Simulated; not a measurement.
# TeMoS (2H monolayer): the gap up the ladder of methods

Wanted: a ladder of band gaps for TeMoS (2H monolayer), cheapest first.

Calculated with an electronic-structure code; density functionals, hybrids and G0W0, plane waves, PAW.

## Step 1: Starting point

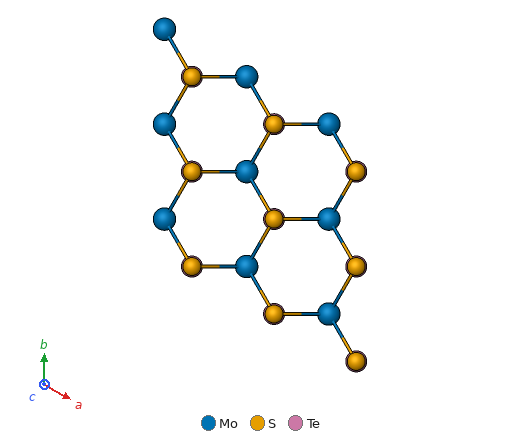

Start, viewed from above; molybdenum blue, sulfur orange, tellurium pink. 3×3×1 cells are drawn.

The cell holds 3 atoms: 1 Mo, 1 S and 1 Te. Its edges and angles: a = 3.293 Å, b = 3.293 Å, c = 29.900 Å, α = 90.0°, β = 90.0°, γ = 120.0°. Vacuum lies along c.

The structure was relaxed with LDA. The runs that relaxed it are not among those shown. Spin-orbit coupling is left out unless a step names it. The Coulomb interaction is cut off across the vacuum.

## Step 2: LDA on the 6×6×1 mesh

The cheap functional maps the bands first; the places of the edges decide which points the dearer methods must see.

This step: DFT, LDA, plane waves, PAW; PAW set soft_1.

The input, input.yaml:

```yaml
crystal:
  lattice:
    - [3.2925139257, 0.0, 0.0]
    - [-1.6462569628, 2.851400702, 0.0]
    - [0.0, 0.0, 29.9]
  atoms:
    - { symbol: Mo, position: [0.3333333333, 0.6666666667, 0.5071447089] }
    - { symbol: S, position: [0.6666666667, 0.3333333333, 0.5560503615] }
    - { symbol: Te, position: [0.6666666667, 0.3333333333, 0.4439496385] }
  periodic: [true, true, false]
kpoints:
  mp_grid: { grid: [6, 6, 1] }
  band_path:
    path:
      - [0, 0, 0]
      - [0.5, 0, 0]
      - [0.3333333333333, 0.3333333333333, 0]
      - [0, 0, 0]
    npoints: 10
hamiltonian:
  xc: lda
  pseudopotentials: { kind: paw, paw: { folder: soft_1 }, xc_functional: pbe }
scf:
  occupations: { method: fermi_dirac, width: 0.02 }
  n_extra_bands: 5
output:
  eigenvalues: true
  write_density: true
  write_potential: true
  elf: true
  volumetric_format: npy
```

Command:

```console
> dft run input.yaml --threads 4 --pin off --max-ram 17510MiB --backend cpu --events-out ev --progress --plain --runs-dir out
```

Numbers of over 12 decimals in the logs are rounded to 6 here.

The log of the run:

```text
scf.n_extra_bands = 5 over 18 filled bands (N_el = 36.0): the run solves 23 bands
Engine: dft, aarch64-unknown-linux-gnu
Pseudopotentials: kind: paw
Pseudopotential: Mo, paw, valence charge 14, recommended cutoff 420 eV (normal), soft_1/Mo.paw
Pseudopotential: S, paw, valence charge 6, recommended cutoff 420 eV (normal), soft_1/S.paw
Pseudopotential: Te, paw, valence charge 16, recommended cutoff 420 eV (normal), soft_1/Te.paw
Functional definition: SPW92
  exchange = slater_x
  correlation = pw_c
Crystal: 3 atoms, lattice volume = 280.709 Å³
Basis set: ecut = 420 eV, 5583 PW (Γ)
Bands: 23, of which v1, the nominal top of the filled ones, is band 18 counted from 1 (17 counted from 0)
Symmetry: 6 space group operations
Space group: P3m1 (ITA 156), of the structure as read, at distance tolerance 6.5e-5 Å
k-points: 7 of 36 (time reversal used)
Non-local potential: Mo, projectors of the file, l = 0: 3, l = 1: 2, l = 2: 2, l = 3: 1
Non-local potential: S, projectors of the file, l = 0: 2, l = 1: 2, l = 2: 1
Non-local potential: Te, projectors of the file, l = 0: 2, l = 1: 2, l = 2: 2, l = 3: 1
PAW form: soft (Blöchl's): semilocal exchange-correlation on the pseudo side does not see the compensation charge
PAW frozen core: Mo, regenerated for the run's functional, and the local potential with it (the file was generated under x = pbe(κ = 0.804, μ = 0.219515), c = pbe(β = 0.066725))
PAW frozen core: S, regenerated for the run's functional, and the local potential with it (the file was generated under x = pbe(κ = 0.804, μ = 0.219515), c = pbe(β = 0.066725))
PAW frozen core: Te, regenerated for the run's functional, and the local potential with it (the file was generated under x = pbe(κ = 0.804, μ = 0.219515), c = pbe(β = 0.066725))
PAW one-centre angular grid: Mo, 590 points (default); XC on 64 Gauss nodes
PAW one-centre angular grid: S, 110 points (default); XC on 64 Gauss nodes
PAW one-centre angular grid: Te, 590 points (default); XC on 64 Gauss nodes
Initial density: superposition of atomic densities (neutral atoms: chi_scale 0, normalization atom)
Initial wavefunctions: pseudopotential atomic-orbital guess
Functional: x = slater, c = lda
SCF iter   1: F=—  HF=-12542.453595 eV  |F-HF|=—  |Δ(HF+E_count)|=         —  Δρ=3.14e-2  dr2=4.95e0  ethr=3.10e-3  ⟨swp⟩=18.3  Hψ=1571  notcnv=0
preconditioner: auto → Resta (q_TF=auto, 1.937 Å⁻¹)  ε∞=2.1  [insulator: Δε(μ)=1.615 eV  Ē_g=8.802 eV  σ=0.020 eV  W_gap=1.00  n_scr=18 (ndim 8)  ℏωp=9.4 eV  f_vac=0.748  D(μ)=0.00/eV (n_scr^D=0)  ε∞_Penn≈2.1  vacuum switching on, ρ_ref=5.6e-3 e/Å³]
SCF iter   2: F=—  HF=-12541.999223 eV  |F-HF|=—  |Δ(HF+E_count)|=   4.54e-1  Δρ=2.14e-2  dr2=6.93e0  ethr=3.10e-3  ⟨swp⟩=4.7  Hψ=489  notcnv=0  defer=7
SCF iter   3: F=—  HF=-12541.375023 eV  |F-HF|=—  |Δ(HF+E_count)|=   6.24e-1  Δρ=9.31e-3  dr2=8.36e-1  ethr=3.10e-3  ⟨swp⟩=5.3  Hψ=406  notcnv=0  defer=4
SCF iter   4: F=—  HF=-12541.314254 eV  |F-HF|=—  |Δ(HF+E_count)|=   6.08e-2  Δρ=7.21e-3  dr2=3.77e-1  ethr=2.32e-3  ⟨swp⟩=3.3  Hψ=267  notcnv=0  defer=5
SCF iter   5: F=—  HF=-12541.271874 eV  |F-HF|=—  |Δ(HF+E_count)|=   4.24e-2  Δρ=2.57e-3  dr2=1.38e-2  ethr=1.05e-3  ⟨swp⟩=2.1  Hψ=218  notcnv=0  defer=5
SCF iter   6: F=—  HF=-12541.276053 eV  |F-HF|=—  |Δ(HF+E_count)|=   4.18e-3  Δρ=1.27e-3  dr2=6.07e-3  ethr=3.84e-5  ⟨swp⟩=3.0  Hψ=388  notcnv=0  defer=7
SCF iter   7: F=—  HF=-12541.274835 eV  |F-HF|=—  |Δ(HF+E_count)|=   1.22e-3  Δρ=3.33e-4  dr2=4.52e-4  ethr=1.69e-5  ⟨swp⟩=3.1  Hψ=337  notcnv=0  defer=7
SCF iter   8: F=—  HF=-12541.274812 eV  |F-HF|=—  |Δ(HF+E_count)|=   2.31e-5  Δρ=2.36e-4  dr2=2.13e-4  ethr=1.26e-6  ⟨swp⟩=2.9  Hψ=303  notcnv=0  defer=7
SCF iter   9: F=—  HF=-12541.274766 eV  |F-HF|=—  |Δ(HF+E_count)|=   4.59e-5  Δρ=9.15e-5  dr2=3.74e-5  ethr=5.90e-7  ⟨swp⟩=3.0  Hψ=285  notcnv=0  defer=7
SCF iter  10: F=—  HF=-12541.274643 eV  |F-HF|=—  |Δ(HF+E_count)|=   1.23e-4  Δρ=1.15e-5  dr2=4.25e-7  ethr=1.04e-7  ⟨swp⟩=4.1  Hψ=370  notcnv=0  defer=7
SCF iter  11: F=-12541.274643 eV  HF=-12541.274643 eV  |F-HF|=1.58e-8  |Δ(HF+E_count)|=   3.44e-8  Δρ=2.78e-6  dr2=3.14e-8  ethr=2.78e-10  ⟨swp⟩=16.9  Hψ=797  notcnv=0
SCF 1 converged in 11 iterations: F = -12541.274643 eV  dr2 = 3.14e-8
[...]
NSCF: frozen V_eff on 31 k-points
WARN: The output density's exchange-correlation potential varies sharply where the density is thin. Do not read a vacuum level from v_tot or v_xc, or from such a field of the output density. On a cell that repeats whose density bears no net charge and no dipole along the vacuum's axis use v_es (v_loc + v_h of the components); under efield.dipole_correction with no amplitude use v_es + v_field, which holds any externa [...]
SCF converged after 11 iterations
Free energy (F): -12541.274643 eV
Harris-Foulkes:  -12541.274643 eV  (|F-HF|=1.58e-8)
Internal energy: -12541.274643 eV  (E = F + TS)
E sigma→0 (E₀):  -12541.274643 eV
Fermi energy:    -4.821463 eV
--- Per-component energies (eV) ---
  E_band       = -981.584637
  E_kinetic    = 705.311120
  E_local      = -76360.421616  (includes V_loc(G=0)·N_el)
  E_nonlocal   = 261.901173
  E_hartree    = 37695.791397
  E_xc         = -386.471734
  E_vxc        = -406.276819  (∫ρ·V_xc dr)
  E_paw        = -8196.779597  (= ΣΔE_a)
  E_vpaw       = -573.675139  (= ΣTr[D̂ρ^β])
  E_aug_tail   = 0.000116  (compensation charges beyond the density's cutoff)
  E_ewald      = 33738.089843
  E_core_change = 1.304655  (= ΣΔE_core)
  E_smearing   = -0.000000  (= −TS)
  E_closure    = 0.000000  (closes the sum)
  Σ components = -12541.274643   (vs F -12541.274643, Δ=0.00e0)
--- Band table (eV; the first three rows and the last of 7) ---
  k-point 0: bands = [... 14 lower, -8.0668, -6.3714, -6.3714, -5.4144, -2.6782 (-2.6782°), -2.6782 (-2.6782°), -1.5150, -1.5150, ... 1 higher]
  k-point 1: bands = [... 14 lower, -8.0065, -6.8915, -6.5954, -5.6182, -3.3912, -2.8687, -2.7036, -1.7929, ... 1 higher]
  k-point 2: bands = [... 14 lower, -8.2889, -7.4460, -6.3550, -6.2495, -3.9777, -3.4301, -2.2774, -1.4932, ... 1 higher]
  k-point 6: bands = [... 14 lower, -8.8498, -8.6263, -7.4984, -5.7700, -4.1915, -3.2022, -2.3560, -0.9400, ... 1 higher]
  ° read free of the cell's end (the report's vacuum.weakly_bound_levels)
```

Run time: 3.3 s. Hardware: 4 threads of Arm Neoverse V2, shared host; peak memory 0.51 GiB; 12 s of CPU time.

This step gave:

| Item | Value |
| --- | --- |
| filled bands | 18 |
| gap | 1.191 eV |
| valence top at | k = (0.050, 0.000, 0.000) |
| conduction bottom at | k = (0.200, 0.200, 0.000) |
| least direct gap | 1.579 eV |
| cell height | 29.9 Å |
| thickness between outer atoms | 3.352 Å |
| ionisation potential (top face) | 6.135 eV |
| electron affinity (top face) | 4.944 eV |

The gap is indirect, with the least direct gap 0.39 eV higher.

## Step 3: LDA+SOC on the 6×6×1 mesh

Spin-orbit coupling can split or shift the edges; a non-collinear run measures by how much.

This step: DFT, LDA with spin-orbit coupling, plane waves, PAW; PAW set soft_1.

The input, input.yaml:

```yaml
crystal:
  lattice:
    - [3.2925139257, 0.0, 0.0]
    - [-1.6462569628, 2.851400702, 0.0]
    - [0.0, 0.0, 29.9]
  atoms:
    - { symbol: Mo, position: [0.3333333333, 0.6666666667, 0.5071447089] }
    - { symbol: S, position: [0.6666666667, 0.3333333333, 0.5560503615] }
    - { symbol: Te, position: [0.6666666667, 0.3333333333, 0.4439496385] }
  periodic: [true, true, false]
kpoints:
  mp_grid: { grid: [6, 6, 1] }
  band_path:
    path:
      - [0.0, 0.0, 0.0]
      - [0.5, 0.0, 0.0]
      - [0.3333333333, 0.3333333333, 0.0]
      - [0.05, 0.0, 0.0]
      - [0.2, 0.2, 0.0]
    npoints: 1
hamiltonian:
  xc: lda
  pseudopotentials: { kind: paw_fr, paw: { folder: soft_1 }, xc_functional: pbe }
scf:
  occupations: { method: fermi_dirac, width: 0.02 }
  n_extra_bands: 10
magnetization:
  noncollinear: true
  spin_orbit: true
output:
  eigenvalues: true
```

The log of the run:

```text
[...]
non-collinear run that drives no moment, with spin-orbit: no starting moment large enough to seed its density (crystal.atoms[].spin), no starting occupations that ask for one, no magnetisation constraint and no magnetic field, so the semilocal B_xc is pinned to zero
Crystal: 3 atoms, lattice volume = 280.709 Å³
Basis set: ecut = 420 eV, 5583 PW (Γ)
Bands: 46, of which v1, the nominal top of the filled ones, is band 36 counted from 1 (35 counted from 0)
Symmetry: 6 space group operations + 6 with time reversal
[...]
k-points: 7 of 36 (time reversal used)
Projection manifold: j_resolved (fully-relativistic pseudo-atomic orbitals)
[...]
Absolute magnetization: 0.0000 μB (∫|m|)
  site 0: m = (+0.0000, +0.0000, +0.0000) μB, |m| = 0.0000 μB  (R = 0.99 Å)
  site 1: m = (+0.0000, +0.0000, +0.0000) μB, |m| = 0.0000 μB  (R = 0.99 Å)
  site 2: m = (+0.0000, +0.0000, +0.0000) μB, |m| = 0.0000 μB  (R = 1.11 Å)
Free energy (F): -12545.005046 eV
[...]
Internal energy: -12545.005046 eV  (E = F + TS)
E sigma→0 (E₀):  -12545.005046 eV
Fermi energy:    -4.818383 eV
[...]
--- Band table (eV; the first three rows and the last of 7) ---
  k-point 0: bands = [... 32 lower, -6.2940, -6.2940, -5.4038, -5.4038, -2.7043 (-2.7043°), -2.7043 (-2.7043°), -2.6497 (-2.6497°), -2.6497 (-2.6497°), ... 6 higher]
  k-point 1: bands = [... 32 lower, -6.5843, -6.5279, -5.6331, -5.5906, -3.4220, -3.4128, -2.9008, -2.8517, ... 6 higher]
  k-point 2: bands = [... 32 lower, -6.3737, -6.3439, -6.2280, -6.2066, -3.9914, -3.9455, -3.4293, -3.4211, ... 6 higher]
  k-point 6: bands = [... 32 lower, -7.4990, -7.4834, -5.8521, -5.6649, -4.1999, -4.1716, -3.1945, -3.1894, ... 6 higher]
  ° read free of the cell's end (the report's vacuum.weakly_bound_levels)
[key lines of the parts left out:]
SCF converged after 12 iterations
Magnetization: |M| = 0.0000 μB,  M = (+0.0000, +0.0000, +0.0000) μB
```

Wall time 9.9 s (4 threads); peak memory 1.2 GiB; 38 s of CPU time.

This step gave:

| Item | Value |
| --- | --- |
| gap | 1.165 eV |
| valence top at | k = (0.050, 0.000, 0.000) |
| conduction bottom at | k = (0.200, 0.200, 0.000) |
| least direct gap | 1.465 eV |
| cell height | 29.9 Å |
| thickness between outer atoms | 3.352 Å |
| ionisation potential (top face) | 6.117 eV |
| electron affinity (top face) | 4.951 eV |

The gap stands −0.03 eV against LDA.

## Step 4: HSE06 on the 6×6×1 mesh

The screened hybrid is the usual rung above semilocal functionals: a quarter of exact exchange, cut off beyond a few ångström.

This step: DFT, HSE06, plane waves, PAW; PAW set soft_1.

input.yaml, the sections that differ from step 3:

```yaml
hamiltonian:
  xc: hse06
  pseudopotentials: { kind: paw, paw: { folder: soft_1 } }
scf:
  occupations: { method: fixed }
  n_extra_bands: 5
output:
  eigenvalues: true
  write_density: true
  write_potential: true
  elf: true
  volumetric_format: npy
# crystal, kpoints: as in step 3
# magnetization: removed
```

The log of the run:

```text
[...]
davidson cushion auto → on  (no smearing: the cushion is to keep the highest requested band from converging to the state above it; pin scf.eigensolver.cushion to override)
Crystal: 3 atoms, lattice volume = 280.709 Å³
Basis set: ecut = 420 eV, 5583 PW (Γ)
Bands: 23, of which v1, the nominal top of the filled ones, is band 18 counted from 1 (17 counted from 0)
[... 1 set-up line as in the run before ...]
[...]
k-points: 7 of 36 (time reversal used)
[...]
k-point 0: bands = [... 14 lower, -8.5610, -6.6285, -6.6285, -5.5768, -2.1348, -2.1348, -1.3074, -0.8975, ... 1 higher]
  k-point 1: bands = [... 14 lower, -8.5158, -7.2223, -6.8883, -5.8481, -2.9258, -2.2870, -2.1947, -1.1761, ... 1 higher]
  k-point 2: bands = [... 14 lower, -8.8357, -7.8855, -6.6634, -6.5325, -3.5712, -2.9999, -1.6419, -0.8115, ... 1 higher]
  k-point 6: bands = [... 14 lower, -9.5249, -9.2127, -8.0058, -5.8958, -3.8365, -2.7353, -1.7771, -0.1366, ... 1 higher]
  the weakly bound empty levels are not read free of the cell's end (exact_exchange)
[key lines of the parts left out:]
Free energy (F): -12846.580618 eV
Fermi energy:    -5.576812 eV
```

Wall time 56 s (4 threads); peak memory 3.8 GiB; 3.5 min of CPU time.

Numbers from this step:

* gap: 1.708 eV
* valence top at: Γ
* conduction bottom at: k = (0.200, 0.200, 0.000)
* least direct gap: 2.059 eV
* ionisation potential (top face): 6.378 eV
* electron affinity (top face): 4.670 eV

The gap stands +0.52 eV against LDA.

## Step 5: G0W0@LDA, 6×6×1 mesh, 414 empty bands, screening to 75 eV, PAW set soft_1 files

Now the one-shot GW correction: screening in the RPA, then the self-energy of the levels asked for. This step takes PAW set soft_1 files.

This step: G0W0 on LDA, plane waves, PAW; PAW set soft_1.

The input, input.yaml:

```yaml
crystal:
  lattice:
    - [3.2925139257, 0.0, 0.0]
    - [-1.6462569628, 2.851400702, 0.0]
    - [0.0, 0.0, 29.9]
  atoms:
    - { symbol: Mo, position: [0.3333333333, 0.6666666667, 0.5071447089] }
    - { symbol: S, position: [0.6666666667, 0.3333333333, 0.5560503615] }
    - { symbol: Te, position: [0.6666666667, 0.3333333333, 0.4439496385] }
  periodic: [true, true, false]
kpoints:
  mp_grid: { grid: [6, 6, 1] }
hamiltonian:
  xc: lda
  pseudopotentials: { kind: paw, paw: { folder: soft_1 }, xc_functional: pbe }
scf:
  occupations: { method: fixed }
  convergence: { dr2_threshold: 1.0e-10 }
gw:
  n_empty_bands: 414
  ecut_chi: 75.0
  qp_bands: [v2, c2]
  qp_kpoints: band_edges
  screening: { model: contour_deformation }
```

The log of the run:

```text
[...]
Crystal: 3 atoms, lattice volume = 280.709 Å³
Basis set: ecut = 420 eV, 5583 PW (Γ)
Bands: 22, of which v1, the nominal top of the filled ones, is band 18 counted from 1 (17 counted from 0)
[... 1 set-up line as in the run before ...]
[...]
k-points: 7 of 36 (time reversal used)
[...]
1    20     -2.8684   -13.4296    -4.1969   -18.4071  0.7048    -2.0633    -2.0878  root
[...]
6    17     -7.4980   -19.0781     2.2023   -16.8125  0.6924    -7.5616    -7.5614  root
     6    18     -5.7697   -18.3761     0.3702   -18.2429  0.7100    -5.5339    -5.5326  root
     6    19     -4.1912   -15.5984    -3.8272   -20.2770  0.7022    -3.3115    -3.3398  root
     6    20     -3.2019   -13.3605    -4.0162   -18.1537  0.7125    -2.3980    -2.4249  root
[key lines of the parts left out:]
SCF converged after 15 iterations
Free energy (F): -12541.274643 eV
Fermi energy:    -5.414084 eV
```

The job ended after 2.6 min (4 threads; peak memory 3.7 GiB).

This step gave:

```yaml
bands_summed: 432
plane_waves_in_the_screening_matrix: 421
g0w0_gap_on_the_mesh: 1.904 eV
k_of_the_valence_top: 0, 0, 0
k_of_the_conduction_bottom: 0.1667, 0.1667, 0
starting_gap_on_the_mesh: 1.223 eV
least_direct_g0w0_gap_on_the_computed_points: 2.193 eV
```

The gap on the mesh goes from 1.22 eV to 1.90 eV, a correction of +0.68 eV. Between the two edge states, bare exchange in place of the xc potential would open the gap by 5.01 eV, and correlation takes back 4.33 eV. The start differs from the 1.19 eV found before because this mesh misses an edge.

## Step 6: Gap and cost by level

Times are wall times on 4 threads of Arm Neoverse V2, shared host, good to a factor of about two. G0W0 rows are gaps on the mesh, lowered by the amount that the mesh misses the start's edges, a rough step that assumes the same correction there, and left as they are where G0W0 moved an edge. Each GW time includes its own self-consistent start, and the row with a band path holds that path's cost.

| level | mesh | empty bands, cutoff | gap (eV) | least direct gap (eV) | time |
| --- | --- | --- | --- | --- | --- |
| LDA | 6×6×1 | - | 1.19 | 1.58 | 3.3 s |
| LDA+SOC | 6×6×1 | - | 1.17 | 1.46 | 9.9 s |
| HSE06 | 6×6×1 | - | 1.71 | 2.06 | 56 s |
| G0W0@LDA | 6×6×1 | 414, 75 eV | 1.87 | - | 2.6 min |

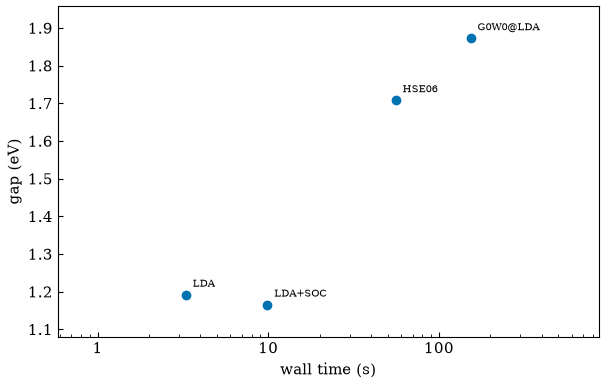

Gap against wall time for each level.

## Step 7: What came out

| Item | Value |
| --- | --- |
| LDA | 1.19 eV |
| LDA+SOC | 1.17 eV |
| HSE06 | 1.71 eV |
| G0W0@LDA | 1.87 eV (432 bands) |
| how G0W0 is read | gap on the mesh, lowered by the amount that the mesh misses the start's edges, a rough step that assumes the same correction there |
| known limits | not at the basis limit; coarse mesh for a sheet; no spin-orbit coupling |

**Reading.** The lowest rung within 0.25 eV of G0W0@LDA is HSE06 (1.71 eV). Of the functionals, HSE06 lies nearest G0W0@LDA (−0.16 eV), at 0.36 times its time. Spin-orbit coupling changes the LDA gap by −0.03 eV; only rows marked SOC hold it. Bands and cutoff are finite, so the gap is not at the basis limit. The miss can reach some tenths of an eV and take either sign; the mesh is an error of its own. The mesh in the plane is coarse for a sheet; gap and any exciton binding can still move on denser ones.

[Paths, hosts, dates, memory and timing lines, banners, echoed tables and standing remarks are left out of the program output.]

[Logs are printed without paths, hosts, clocks, repeated set-up lines and the standing remarks that a program may print on its own settings, such as how far it seeks lower states.]

[Runs of the session that timed out or met a known fault of the program may be left out.]

[Cells called generated may have been cut or substituted from an entry of the Crystallography Open Database or the Materials Project.]

[Hosts, paths, dates, database ids (printed as entryN), source tags and the programs' standing remarks are cut or masked in the printed files.]
